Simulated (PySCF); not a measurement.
**Geometry relaxation of C₄H₁₀O₄Si**

C₄H₁₀O₄Si, SMILES CO[SiH](OC)OC.[C-]#[O+], computed with PBE0-D3(BJ)/ma-def2-SVP geometry optimisation, gas phase (PySCF 2.14.0).

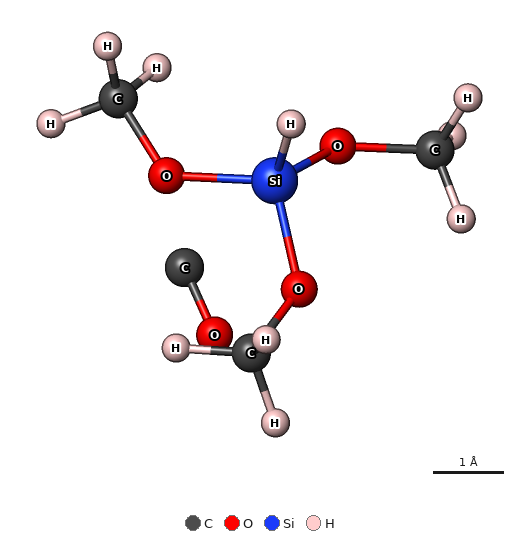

**Figure 1.** The input geometry (ball-and-stick view, seen at a tilt). Bond lengths as drawn: C–H 1.09 Å, C–O 1.13 to 1.40 Å, H–Si 1.46 Å and O–Si 1.62 Å.

### Key numbers

| quantity | value |
| --- | --- |
| outcome | converged |
| total energy | −747.863689 hartree |
| dipole moment | 1.45 D |
| point group | C1 |
| hardware | 1 CPU thread, shared host |
| wall time | 5.2 min |
| peak memory | 0.97 GiB |

### Input file
```
{"job": {"xc": "PBE0", "basis": "ma-def2-SVP", "d3": "d3bj", "grid": 1, "kind": "geom"}, "charge": 0, "multiplicity": 1}
C      2.251216    -1.192249     0.617289
O      0.857589    -1.096714     0.512206
Si    -0.005469    -0.049893    -0.370197
O     -1.554608    -0.205796     0.067781
C     -2.321550    -1.373691     0.135518
O      0.471597     1.440022     0.038592
C     -0.104268     2.661908    -0.323422
H      2.677293    -1.563630    -0.317228
H      2.685293    -0.219151     0.846252
H      2.474894    -1.889843     1.424345
H      0.164227    -0.293291    -1.803494
H     -2.615803    -1.691695    -0.867259
H     -1.760108    -2.178972     0.611151
H     -3.214450    -1.151992     0.721257
H      0.332395     3.436605     0.307882
H      0.108438     2.886574    -1.370993
H     -1.185391     2.638653    -0.180933
C      0.504408     0.105966     3.029689
O     -0.622627     0.074273     3.050080
```

The first line tells a small driver script what to run in PySCF; the rest is the geometry in Å.

Run as:
```bash
OMP_NUM_THREADS=1 python <driver script> task.json out
```

### The program's output
```
step   0  E = -747.85875575  max force = 0.017002
step   1  E = -747.86311619  max force = 0.002029
step   2  E = -747.86324854  max force = 0.000389
step   3  E = -747.86340675  max force = 0.002109
step   4  E = -747.86342505  max force = 0.001735
step   5  E = -747.86350300  max force = 0.000532
step   6  E = -747.86349909  max force = 0.002947
step   7  E = -747.86361704  max force = 0.001085
step   8  E = -747.86363182  max force = 0.000519
step   9  E = -747.86362348  max force = 0.001340
step  10  E = -747.86367093  max force = 0.000723
step  11  E = -747.86368769  max force = 0.000344
step  12  E = -747.86368269  max force = 0.000518
step  13  E = -747.86368860  max force = 0.000445
optimisation converged
```

### Trajectory as extended XYZ (Å, eV, eV/Å), 6 of the 14 frames kept, from step=0 to step=13
```
19
Properties=species:S:1:pos:R:3:forces:R:3 step=0 energy=-20350.27329
C     2.2512   -1.1923    0.6173   -0.4045  -0.0215  -0.0881
O     0.8576   -1.0967    0.5122    0.3780  -0.7495   0.4516
Si   -0.0055   -0.0499   -0.3702   -0.0474  -0.0894  -0.4830
O    -1.5546   -0.2058    0.0678   -0.8743   0.1007   0.1714
C    -2.3215   -1.3737    0.1355    0.1820   0.3655  -0.0602
O     0.4716    1.4400    0.0386    0.4709   0.7570   0.2788
C    -0.1043    2.6619   -0.3234    0.1944  -0.3098   0.0636
H     2.6773   -1.5636   -0.3172    0.2697  -0.1819  -0.2771
H     2.6853   -0.2192    0.8462    0.2662   0.3294   0.1515
H     2.4749   -1.8898    1.4244    0.2090  -0.1891   0.2085
H     0.1642   -0.2933   -1.8035    0.0905  -0.0789  -0.5212
H    -2.6158   -1.6917   -0.8673   -0.2136  -0.1988  -0.3180
H    -1.7601   -2.1790    0.6111    0.1061  -0.3499   0.2344
H    -3.2144   -1.1520    0.7213   -0.2925  -0.0708   0.1533
H     0.3324    3.4366    0.3079    0.0495   0.3141   0.1149
H     0.1084    2.8866   -1.3710    0.0553   0.2197  -0.3683
H    -1.1854    2.6387   -0.1809   -0.4181   0.1043   0.0904
C     0.5044    0.1060    3.0297    0.1631   0.0351   0.1171
O    -0.6226    0.0743    3.0501   -0.1844   0.0139   0.0805
19
Properties=species:S:1:pos:R:3:forces:R:3 step=3 energy=-20350.39985
C     2.2178   -1.2952    0.4709   -0.1085   0.0071  -0.0058
O     0.8126   -1.2244    0.4111    0.0834  -0.0145  -0.0245
Si   -0.0590   -0.1386   -0.4734   -0.0021  -0.0297   0.0388
O    -1.6438   -0.2962   -0.0575   -0.0546  -0.0443   0.0028
C    -2.3890   -1.4840    0.0378    0.0412   0.0994  -0.0021
O     0.4402    1.3715   -0.0407   -0.0280   0.0738  -0.0408
C    -0.1686    2.5864   -0.4004    0.0465  -0.0594   0.0465
H     2.6516   -1.5815   -0.5025    0.0076  -0.0042  -0.0288
H     2.6514   -0.3333    0.7871    0.0324   0.0165   0.0125
H     2.4925   -2.0603    1.2095    0.0190  -0.0278   0.0249
H     0.1319   -0.3556   -1.9340    0.0152  -0.0081   0.0051
H    -2.6160   -1.8988   -0.9591   -0.0020  -0.0215  -0.0263
H    -1.8564   -2.2469    0.6277    0.0098  -0.0328   0.0175
H    -3.3393   -1.2544    0.5396   -0.0366  -0.0048   0.0104
H     0.3313    3.3975    0.1474    0.0103   0.0338   0.0058
H    -0.0682    2.7876   -1.4809   -0.0045   0.0030  -0.0306
H    -1.2386    2.5932   -0.1365   -0.0295   0.0108   0.0044
C     0.9560    0.5414    3.1404   -0.0676   0.0031   0.0046
O    -0.1444    0.6836    3.3492    0.0680  -0.0003  -0.0144
19
Properties=species:S:1:pos:R:3:forces:R:3 step=5 energy=-20350.40247
C     2.1617   -1.4027    0.4263   -0.0155   0.0047   0.0168
O     0.7619   -1.2662    0.4577    0.0234   0.0212  -0.0226
Si   -0.1160   -0.1875   -0.4301    0.0032  -0.0163   0.0274
O    -1.7036   -0.3528   -0.0225   -0.0052  -0.0072   0.0146
C    -2.4423   -1.5437    0.0639    0.0102   0.0102  -0.0029
O     0.3649    1.3347   -0.0149   -0.0142   0.0129  -0.0167
C    -0.2620    2.5392   -0.3734    0.0062  -0.0050   0.0020
H     2.5308   -1.6155   -0.5929   -0.0105  -0.0013  -0.0034
H     2.6587   -0.4935    0.8026    0.0052  -0.0062  -0.0031
H     2.4419   -2.2438    1.0770    0.0001  -0.0088  -0.0053
H     0.0909   -0.4168   -1.8871    0.0006  -0.0065   0.0040
H    -2.5740   -2.0151   -0.9263    0.0035   0.0023  -0.0007
H    -1.9571   -2.2701    0.7373   -0.0036   0.0003  -0.0026
H    -3.4383   -1.3057    0.4652   -0.0021   0.0015  -0.0012
H     0.2976    3.3706    0.0801    0.0021   0.0001   0.0005
H    -0.2691    2.6876   -1.4683   -0.0022  -0.0025   0.0045
H    -1.3018    2.5757   -0.0070    0.0031  -0.0001  -0.0015
C     1.3080    0.8559    2.9900   -0.0095   0.0052   0.0099
O     0.3299    1.2395    3.4029    0.0053  -0.0044  -0.0197
19
Properties=species:S:1:pos:R:3:forces:R:3 step=8 energy=-20350.40598
C     2.1641   -1.4255    0.4176    0.0089   0.0045   0.0039
O     0.7727   -1.2412    0.4880   -0.0114   0.0123  -0.0031
Si   -0.1131   -0.1718   -0.4024    0.0041  -0.0026   0.0148
O    -1.6949   -0.3175    0.0357    0.0094   0.0074   0.0037
C    -2.4547   -1.4966    0.0849   -0.0020  -0.0069   0.0048
O     0.3798    1.3559   -0.0255    0.0026  -0.0055  -0.0044
C    -0.2569    2.5577   -0.3741   -0.0010   0.0053  -0.0048
H     2.5012   -1.6191   -0.6166   -0.0059   0.0020  -0.0004
H     2.7023   -0.5458    0.8082   -0.0037  -0.0119  -0.0057
H     2.4303   -2.2961    1.0348   -0.0009   0.0007  -0.0052
H     0.0705   -0.4358   -1.8571   -0.0080  -0.0050   0.0048
H    -2.5654   -1.9551   -0.9142    0.0022   0.0045   0.0008
H    -2.0013   -2.2392    0.7631   -0.0045   0.0039  -0.0040
H    -3.4582   -1.2477    0.4605    0.0028   0.0007  -0.0034
H     0.3118    3.3917    0.0633   -0.0019  -0.0043  -0.0012
H    -0.2888    2.7013   -1.4692   -0.0027  -0.0022   0.0057
H    -1.2884    2.5943    0.0150    0.0038  -0.0024  -0.0002
C     1.2545    0.6988    3.0288   -0.0187   0.0119   0.0100
O     0.2342    1.0328    3.3777    0.0267  -0.0125  -0.0160
19
Properties=species:S:1:pos:R:3:forces:R:3 step=10 energy=-20350.40704
C     2.1390   -1.4649    0.3815   -0.0372  -0.0009   0.0029
O     0.7636   -1.2168    0.5338    0.0200  -0.0032  -0.0092
Si   -0.1314   -0.1537   -0.3543   -0.0024  -0.0110   0.0083
O    -1.7026   -0.2579    0.1307   -0.0124  -0.0184   0.0063
C    -2.4956   -1.4172    0.1323    0.0123   0.0339  -0.0054
O     0.3921    1.3759   -0.0337   -0.0020   0.0220  -0.0099
C    -0.2683    2.5694   -0.3708    0.0165  -0.0196   0.0125
H     2.4173   -1.6073   -0.6779    0.0036   0.0001  -0.0089
H     2.7376   -0.6385    0.7978    0.0104   0.0062  -0.0001
H     2.3882   -2.3853    0.9288    0.0081  -0.0119   0.0066
H     0.0012   -0.4669   -1.8051    0.0004  -0.0008   0.0019
H    -2.5600   -1.8722   -0.8723   -0.0014  -0.0063  -0.0035
H    -2.1016   -2.1707    0.8341    0.0022  -0.0119   0.0081
H    -3.5118   -1.1420    0.4491   -0.0137   0.0001   0.0052
H     0.3230    3.4125    0.0146    0.0040   0.0122   0.0021
H    -0.3651    2.6886   -1.4645   -0.0026   0.0009  -0.0089
H    -1.2745    2.6108    0.0778   -0.0105   0.0036   0.0019
C     1.3971    0.7225    3.0252   -0.0165  -0.0004  -0.0015
O     0.3626    1.0044    3.3775    0.0213   0.0055  -0.0083
19
Properties=species:S:1:pos:R:3:forces:R:3 step=13 energy=-20350.40752
C     2.0527   -1.5824    0.3103    0.0229  -0.0029   0.0003
O     0.7073   -1.2588    0.5521   -0.0134   0.0026   0.0036
Si   -0.2029   -0.1816   -0.3025   -0.0014   0.0057  -0.0077
O    -1.7524   -0.2372    0.2552    0.0088   0.0102   0.0024
C    -2.5886   -1.3642    0.2717   -0.0071  -0.0227  -0.0047
O     0.3691    1.3408   -0.0299    0.0000  -0.0151   0.0027
C    -0.2908    2.5442   -0.3281   -0.0139   0.0125  -0.0087
H     2.2628   -1.7010   -0.7682   -0.0041  -0.0025   0.0062
H     2.7233   -0.8075    0.7172   -0.0051  -0.0023  -0.0029
H     2.2789   -2.5356    0.8112   -0.0064   0.0080  -0.0047
H    -0.1477   -0.5202   -1.7526   -0.0001   0.0013  -0.0017
H    -2.6490   -1.8481   -0.7204   -0.0032   0.0040   0.0088
H    -2.2380   -2.1122    1.0030   -0.0001   0.0085  -0.0032
H    -3.6016   -1.0445    0.5580    0.0107   0.0030   0.0015
H     0.3429    3.3798    0.0039   -0.0009  -0.0086   0.0003
H    -0.4667    2.6564   -1.4133    0.0029   0.0005   0.0080
H    -1.2612    2.6095    0.1921    0.0085  -0.0018  -0.0010
C     1.5188    0.7173    2.9232    0.0173  -0.0054  -0.0055
O     0.5265    1.0757    3.3236   -0.0153   0.0052   0.0063
```

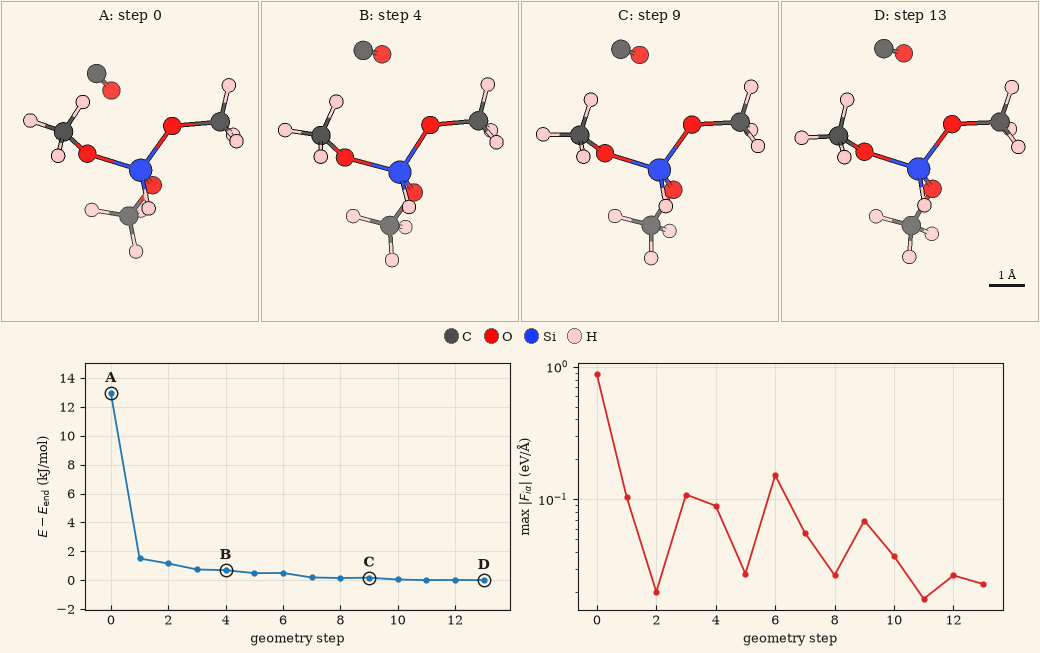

**Figure 2.** Frames of the relaxation (ball-and-stick view, seen at a tilt) above the curves, on which the letters mark them (steps are counted from 0).

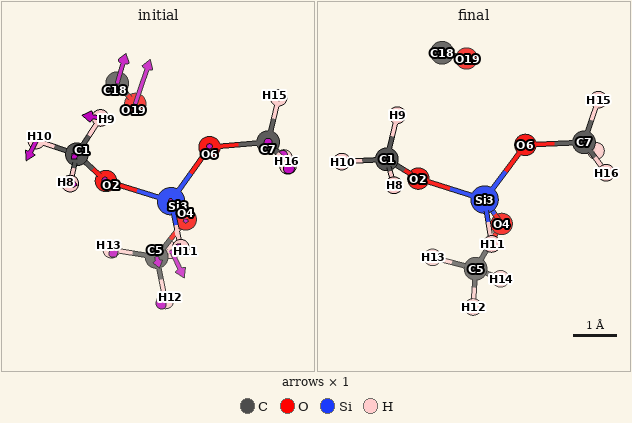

**Figure 3.** Before (left) and after (right) the relaxation, at one scale (ball-and-stick view, seen at a tilt). The pink arrows give the displacements, at true length. Over 13 geometry steps the energy falls by 13.0 kJ/mol. Largest force component: 0.87 eV/Å at the start, 0.023 eV/Å at the end. The atom that moves furthest after the best rigid fit is O19 (1.21 Å). Largest moves by element: O 1.21 Å, C 0.88 Å, H 0.78 Å, Si 0.09 Å. Distances before and after: O2–Si3 1.618 → 1.649 Å, Si3–H11 1.464 → 1.490 Å, C1–H8 1.092 → 1.105 Å, C1–H10 1.090 → 1.100 Å. (Atoms are counted from 1 in the order of the input.)

Hardware: one thread of Arm Neoverse V2. The machine was shared with other jobs.
